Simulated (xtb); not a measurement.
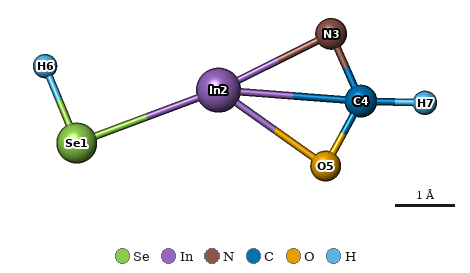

The starting structure (ball-and-stick view, seen on its broad side; atoms are numbered from 1 in the order of the input). Sticks mark near contacts.

## Run report: CH$_{2}$InNOSe, geometry relaxation (part 1 of 3)

CH$_{2}$InNOSe, computed with GFN2-xTB, ALPB solvent chcl3 (xtb 6.7.1 later snapshot).

The geometry comes from this level: GFN2-xTB.

## Input (struc.xyz)
```
7
start
Se    -2.38732     1.94152     0.65832
In    -0.31192     0.39055     0.41069
N      1.47981    -0.82534     0.41222
C      1.15744    -1.19128    -0.75689
O      0.13777    -0.83541    -1.43103
H     -1.92445     2.42126     1.94162
H      1.84868    -1.90129    -1.23494
```

Hardware: 1 thread of Arm Neoverse V1, 24 GiB of memory available, shared host.

Run as:
```bash
xtb struc.xyz --gfn 2 --alpb chcl3 -o vtight --parallel 1 > struc.out
```

## Log
```
* xtb version 6.7.1
   ID    Z sym.   atoms
    1   34 Se     1
    2   49 In     2
    3    7 N      3
    4    6 C      4
    5    8 O      5
    6    1 H      6, 7

           -------------------------------------------------
          |                Calculation Setup                |
           -------------------------------------------------

          program call               : xtb struc.xyz --gfn 2 --alpb chcl3 -o vtight --parallel 1
          coordinate file            : struc.xyz
          omp threads                :                     1

           -------------------------------------------------
          |                 G F N 2 - x T B                 |
           -------------------------------------------------

      * Hamiltonian:
        H0-scaling (s, p, d)           1.850000    2.230000    2.230000
        zeta-weighting                 0.500000
      * Dispersion:
        s8                             2.700000
        a1                             0.520000
        a2                             5.000000
        s9                             5.000000
      * Repulsion:
        kExp                           1.500000    1.000000
        rExp                           1.000000
      * Coulomb:
        alpha                          2.000000
        third order                    shell-resolved
        anisotropic                    true
        a3                             3.000000
        a5                             4.000000
        cn-shift                       1.200000
        cn-exp                         4.000000
        max-rad                        5.000000

      * Solvation model:               ALPB
        Solvent                        chcl3
        Parameter file                 internal GFN2-xTB/ALPB
        Dielectric constant                4.8100E+00
        Reference state                gsolv [1 M gas/solution]
        Free energy shift                  3.8910E-03 Eh       2.4417E+00 kcal/mol
        Temperature                        2.9815E+02 K
        Density                            1.4900E+00 kg/L
        Solvent mass                       1.1938E+02 g/mol
        Interaction kernel             P16
        Born radius scaling (c1)           1.3274E+00
        Born radii integrator          GBOBC
        Born offset                        0.0000E+00 a0       0.0000E+00 AA
        H-bond correction              false
        Ion screening                  false
        Surface tension                    1.0000E-05 Eh       1.5569E+01 dyn/cm
        Grid points                               230 per atom

          ...................................................
          :                      SETUP                      :
          :.................................................:
          :  # basis functions                  34          :
          :  # atomic orbitals                  32          :
          :  # shells                           14          :
          :  # electrons                        26          :
          :  max. iterations                   250          :
          :  Hamiltonian                  GFN2-xTB          :
          :  restarted?                      false          :
          :  GBSA solvation                   true          :
          :  PC potential                    false          :
          :  electronic temp.          300.0000000     K    :
          :  accuracy                    1.0000000          :
          :  -> integral cutoff          0.2500000E+02      :
          :  -> integral neglect         0.1000000E-07      :
          :  -> SCF convergence          0.1000000E-05 Eh   :
          :  -> wf. convergence          0.1000000E-03 e    :
          :  Broyden damping             0.4000000          :
          :  net charge                          0          :
          :  unpaired electrons                  0          :
          ...................................................

 iter      E             dE          RMSdq      gap      omega  full diag
   1    -14.5861176 -0.145861E+02  0.157E+01    1.74       0.0  T
   2    -14.5992621 -0.131445E-01  0.102E+01    1.32       1.0  T
   3    -14.5258793  0.733827E-01  0.760E+00    1.92       1.0  T
   4    -14.6631715 -0.137292E+00  0.302E+00    1.78       1.0  T
   5    -14.6628071  0.364359E-03  0.237E+00    1.78       1.0  T
   6    -14.6649595 -0.215235E-02  0.108E+00    1.68       1.0  T
   7    -14.6654538 -0.494293E-03  0.613E-01    1.66       1.0  T
   8    -14.6655498 -0.960191E-04  0.127E-01    1.66       1.0  T
   9    -14.6655543 -0.453564E-05  0.437E-02    1.65       1.0  T
  10    -14.6655549 -0.574748E-06  0.610E-03    1.65       6.2  T
  11    -14.6655549 -0.295625E-08  0.287E-03    1.65      13.2  T
  12    -14.6655549 -0.216415E-08  0.278E-03    1.65      13.6  T
  13    -14.6655549 -0.313678E-08  0.649E-04    1.65      58.3  T
  14    -14.6655549 -0.124045E-09  0.223E-04    1.65     169.8  T

   *** convergence criteria satisfied after 14 iterations ***

         #    Occupation            Energy/Eh            Energy/eV
      -------------------------------------------------------------
         1        2.0000           -0.7588244             -20.6487
       ...           ...                  ...                  ...
         7        2.0000           -0.5269229             -14.3383
         8        2.0000           -0.4909553             -13.3596
         9        2.0000           -0.4873826             -13.2624
        10        2.0000           -0.4261078             -11.5950
        11        2.0000           -0.4258038             -11.5867
        12        2.0000           -0.4062382             -11.0543
        13        2.0000           -0.4012606             -10.9189 (HOMO)
        14                         -0.3405153              -9.2659 (LUMO)
        15                         -0.2315366              -6.3004
        16                         -0.1905865              -5.1861
        17                         -0.1774283              -4.8281
        18                         -0.1459317              -3.9710
       ...                                ...                  ...
        32                          1.0276512              27.9638
      -------------------------------------------------------------
                  HL-Gap            0.0607453 Eh            1.6530 eV
             Fermi-level           -0.3708879 Eh          -10.0924 eV

 SCC (total)                   0 d,  0 h,  0 min,  0.006 sec
 SCC setup                      ...        0 min,  0.000 sec (  3.264%)
 Dispersion                     ...        0 min,  0.000 sec (  0.569%)
 classical contributions        ...        0 min,  0.000 sec (  0.110%)
 integral evaluation            ...        0 min,  0.001 sec ( 13.177%)
 iterations                     ...        0 min,  0.003 sec ( 59.453%)
 molecular gradient             ...        0 min,  0.001 sec ( 21.666%)
 printout                       ...        0 min,  0.000 sec (  1.514%)

         :::::::::::::::::::::::::::::::::::::::::::::::::::::
         ::                     SUMMARY                     ::
         :::::::::::::::::::::::::::::::::::::::::::::::::::::
         :: total energy             -14.574195740531 Eh    ::
         :: w/o Gsasa/hb/shift       -14.563628645376 Eh    ::
         :: gradient norm              0.010979258974 Eh/a0 ::
         :: HOMO-LUMO gap              1.652963936167 eV    ::
         ::.................................................::
         :: SCC energy               -14.665556137238 Eh    ::
         :: -> isotropic ES            0.058021538805 Eh    ::
         :: -> anisotropic ES          0.000313220825 Eh    ::
         :: -> anisotropic XC          0.005301737908 Eh    ::
         :: -> dispersion             -0.004325091766 Eh    ::
         :: -> Gsolv                  -0.018474741315 Eh    ::
         ::    -> Gelec               -0.007907646160 Eh    ::
         ::    -> Gsasa               -0.014458114399 Eh    ::
         ::    -> Ghb                  0.000000000000 Eh    ::
         ::    -> Gshift               0.003891019244 Eh    ::
         :: repulsion energy           0.091360396707 Eh    ::
         :: add. restraining           0.000000000000 Eh    ::
         :: total charge              -0.000000000000 e     ::
         :::::::::::::::::::::::::::::::::::::::::::::::::::::

      -----------------------------------------------------------
     |                   =====================                   |
     |                        A N C O P T                        |
     |                   =====================                   |
     |               Approximate Normal Coordinate               |
     |                Rational Function Optimizer                |
      -----------------------------------------------------------

          ...................................................
          :                      SETUP                      :
          :.................................................:
          :   optimization level         verytight          :
          :   max. optcycles                   200          :
          :   ANC micro-cycles                  20          :
          :   degrees of freedom                15          :
          :.................................................:
          :   RF solver                   davidson          :
          :   write xtbopt.log                true          :
          :   linear?                        false          :
          :   energy convergence         0.1000000E-06 Eh   :
          :   grad. convergence          0.2000000E-03 Eh/α :
          :   maximum RF displ.          1.0000000          :
          :   Hlow (freq-cutoff)         0.1000000E-01      :
          :   Hmax (freq-cutoff)         5.0000000          :
          :   S6 in model hess.         20.0000000          :
          ...................................................

generating ANC from exact Hessian ...
Using Lindh-Hessian (1995)
 Shifting diagonal of input Hessian by    9.9089962271168772E-003
 Lowest  eigenvalues of input Hessian
    0.000000    0.000000    0.000000    0.000000    0.000000    0.000000
    0.010000    0.010669    0.010907    0.012016    0.014878    0.027732
    0.029352    0.123244    0.188778    0.290641    0.408716    0.535305
 Highest eigenvalues
    0.290641    0.408716    0.535305    0.704983    1.659051    2.282511

........................................................................
.............................. CYCLE    1 ..............................
........................................................................

 iter      E             dE          RMSdq      gap      omega  full diag
   1    -14.6655549 -0.146656E+02  0.532E-05    1.65       0.0  T
   2    -14.6655549  0.456524E-12  0.330E-05    1.65    1146.2  T
   3    -14.6655549 -0.877520E-12  0.403E-05    1.65     937.5  T
     SCC iter.                  ...        0 min,  0.001 sec
     gradient                   ...        0 min,  0.001 sec
 * total energy  :   -14.5741957 Eh     change       -0.1521094E-10 Eh
   gradient norm :     0.0109802 Eh/α   predicted     0.0000000E+00 (-100.00%)
   displ. norm   :     0.0817837 α      lambda       -0.3169220E-03
   maximum displ.:     0.0568387 α      in ANC's #2, #7, #9, ...

........................................................................
.............................. CYCLE    2 ..............................
........................................................................

 iter      E             dE          RMSdq      gap      omega  full diag
   1    -14.6653437 -0.146653E+02  0.364E-01    1.70       0.0  T
   2    -14.6653834 -0.397390E-04  0.183E-01    1.73       1.0  T
   3    -14.6653753  0.814673E-05  0.171E-01    1.72       1.0  T
   4    -14.6654021 -0.268583E-04  0.687E-02    1.73       1.0  T
   5    -14.6654032 -0.111392E-05  0.464E-02    1.72       1.0  T
   6    -14.6654053 -0.208335E-05  0.185E-02    1.73       2.0  T
   7    -14.6654056 -0.301316E-06  0.570E-03    1.73       6.6  T
   8    -14.6654056 -0.122678E-07  0.916E-04    1.73      41.3  T
   9    -14.6654056 -0.569335E-09  0.349E-04    1.73     108.3  T
     SCC iter.                  ...        0 min,  0.002 sec
     gradient                   ...        0 min,  0.001 sec
 * total energy  :   -14.5743567 Eh     change       -0.1609163E-03 Eh
   gradient norm :     0.0049865 Eh/α   predicted    -0.1595203E-03 (  -0.87%)
   displ. norm   :     0.1191139 α      lambda       -0.2388539E-03
   maximum displ.:     0.0872437 α      in ANC's #2, #7, #1, ...

........................................................................
.............................. CYCLE    3 ..............................
........................................................................

 iter      E             dE          RMSdq      gap      omega  full diag
   1    -14.6641129 -0.146641E+02  0.494E-01    1.64       0.0  T
   2    -14.6640815  0.313823E-04  0.385E-01    1.61       1.0  T
   3    -14.6641284 -0.468316E-04  0.244E-01    1.65       1.0  T
   4    -14.6642329 -0.104537E-03  0.839E-02    1.64       1.0  T
   5    -14.6642444 -0.114978E-04  0.175E-02    1.63       2.2  T
   6    -14.6642444 -0.310794E-07  0.416E-03    1.63       9.1  T
   7    -14.6642444 -0.681585E-09  0.185E-03    1.63      20.4  T
   8    -14.6642444 -0.548330E-08  0.621E-04    1.63      60.8  T
   9    -14.6642444 -0.741682E-10  0.311E-04    1.63     121.6  T
     SCC iter.                  ...        0 min,  0.002 sec
     gradient                   ...        0 min,  0.001 sec
 * total energy  :   -14.5744382 Eh     change       -0.8150866E-04 Eh
   gradient norm :     0.0043535 Eh/α   predicted    -0.1211213E-03 (  48.60%)
   displ. norm   :     0.0462882 α      lambda       -0.5608148E-04
   maximum displ.:     0.0356850 α      in ANC's #4, #2, #1, ...

........................................................................
.............................. CYCLE    4 ..............................
........................................................................
```

The xtb run behind this (7 atoms in its input) took 0.07 s on one thread of Arm Neoverse V1. The machine was shared, so the time is rough.
